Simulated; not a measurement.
# C₂H₅F₂NO (SMILES NCC(O)(F)F): what the fields show

```yaml
atoms:
  - { symbol: N, position_ang: [0.3587, -1.2117, -0.4609] }
  - { symbol: C, position_ang: [0.6076, -0.0511, 0.3705] }
  - { symbol: C, position_ang: [-0.5213, 0.9438, 0.1248] }
  - { symbol: O, position_ang: [-1.7115, 0.3298, 0.0585] }
  - { symbol: F, position_ang: [-0.2625, 1.6184, -1.0373] }
  - { symbol: F, position_ang: [-0.5430, 1.8776, 1.0915] }
  - { symbol: H, position_ang: [0.6724, -1.0566, -1.4168] }
  - { symbol: H, position_ang: [0.8266, -2.0429, -0.1129] }
  - { symbol: H, position_ang: [0.5495, -0.3439, 1.4289] }
  - { symbol: H, position_ang: [1.5744, 0.4582, 0.2098] }
  - { symbol: H, position_ang: [-1.4854, -0.5786, -0.2356] }
```

The calculation used an electronic-structure code, RKS PBE0/def2-SVP.

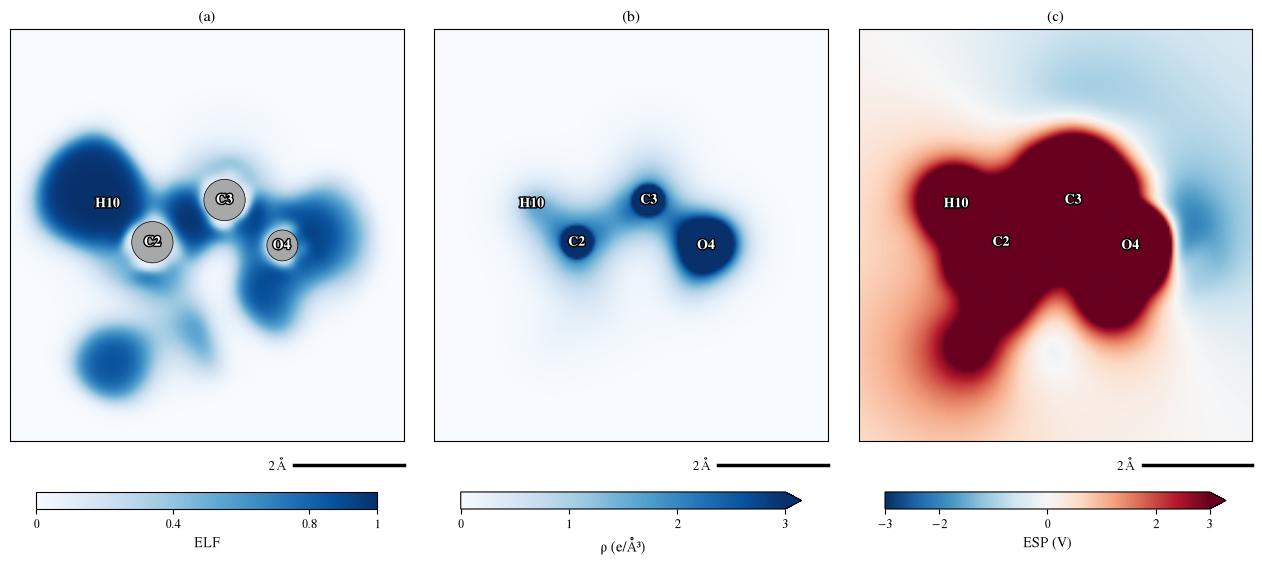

Figure 1. (a) ELF; (b) electron density; (c) electrostatic potential on the plane of atoms C2, C3 and O4. Grey discs cover the atomic cores in the ELF map.

> Describe what can be read from this map.

The section cuts through C, O and H sites. C–O (1.34 Å): ρ is about 2.5 e/Å³ halfway; the ELF peaks at about 0.90 between the atoms; a polar covalent bond. C–C (1.52 Å): ρ at the midpoint is about 1.8 e/Å³; the ELF peaks at about 1 between the atoms, as expected for a shared electron pair. C–H (1.10 Å): the density is about 1.9 e/Å³ at the midpoint; the ELF climbs to about 1 towards the hydrogen, as it does in any bond to H (an ordinary covalent bond to hydrogen). The ELF also peaks beside O4, away from the bonds: lone-pair regions. In this plane, outside the dense part of the molecule, the potential is most negative (−2.0 V) near O4.

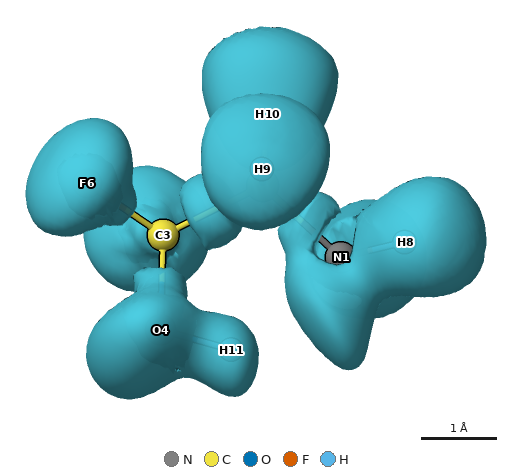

Figure 2. Isosurface of the electron localisation function at 0.75 (cyan), seen across its widest extent. Only the valence region is drawn (cores and ρ < 0.01 e/Å³ removed).

> Where are the electrons localised?

At this value the surface marks out one region between bonded C–C atoms (shared pairs), two regions around hydrogen nuclei, two regions on F in which the atom's valence shell and bonds are merged, one joined region spread over several atoms (H, N), in which their bonds and any lone pairs are merged and one joined region spread over several atoms (H, O), in which their bonds and any lone pairs are merged. Profiles from the grid: C–F (1.34 Å): the ELF peaks at about 0.85 between the atoms: a polar covalent bond.

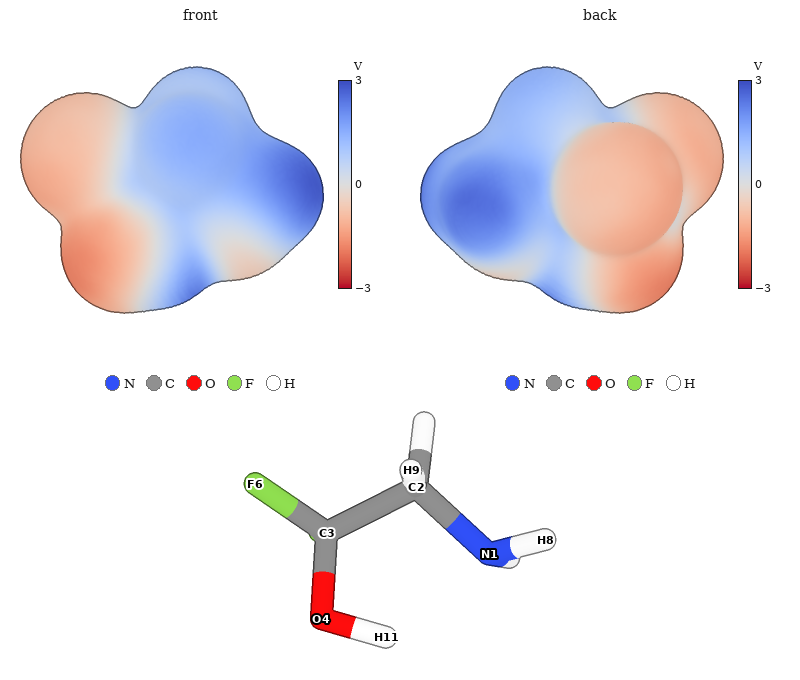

Figure 3. The molecular electrostatic potential painted on the density surface at 0.004 e/bohr³, seen from the front and from behind; red is negative and blue positive. The bare structure is drawn below in the same view.

> Where is the surface potential most negative and most positive?

The most negative region (about −1.8 V, or −42 kcal/mol for a unit charge) lies over O4, the most positive (about +2.7 V, or +62 kcal/mol for a unit charge) over H8. O4 is a likely acceptor of a hydrogen bond.

The PBE0/def2-SVP relaxation behind this (11 atoms in its input) took 34 s on 2 threads of Arm Neoverse V1, with a peak memory of 0.25 GiB. The command was `dft run input.yaml --threads 2 --pin off --max-ram 3072MiB --backend cpu --events-out ev --progress --plain --runs-dir out`. The host was shared with other jobs. The program was a development build.
